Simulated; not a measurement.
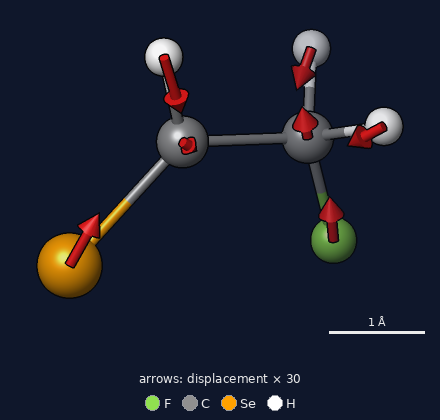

A relaxation of C$_{2}$H$_{3}$FSe. The starting structure is drawn; red arrows show the displacements, magnified 30 times. The two geometries are superimposed by the best rigid fit.

Style: ball-and-stick. Shown at a tilt.

The start comes from PBE-D4/def2-SVP.

These are results of an electronic-structure code, RKS PBE0-D4/def2-TZVP, not measurements. Settings: force threshold 0.005 eV/Å; at most 150 steps.

### Describe the change and its energy.

After 4 geometry steps the energy has fallen by 0.79 kcal/mol. Largest force component: 0.65 eV/Å at the start, 0.0015 eV/Å at the end. The atom that moves furthest after the best rigid fit is an H atom (0.026 Å). By element the largest moves are H 0.026 Å, Se 0.022 Å, F 0.019 Å, C 0.014 Å. Among the contacts that change: C–H 1.121 → 1.100 Å, C–Se 1.766 → 1.745 Å, C–C 1.492 → 1.480 Å, C–F 1.367 → 1.362 Å.

A run of the PBE0-D4/def2-TZVP relaxation behind this (7 atoms in its input) took 22 s of wall time on 2 threads of Arm Neoverse V1. The host was shared, so the time is rough. The program was a development build.
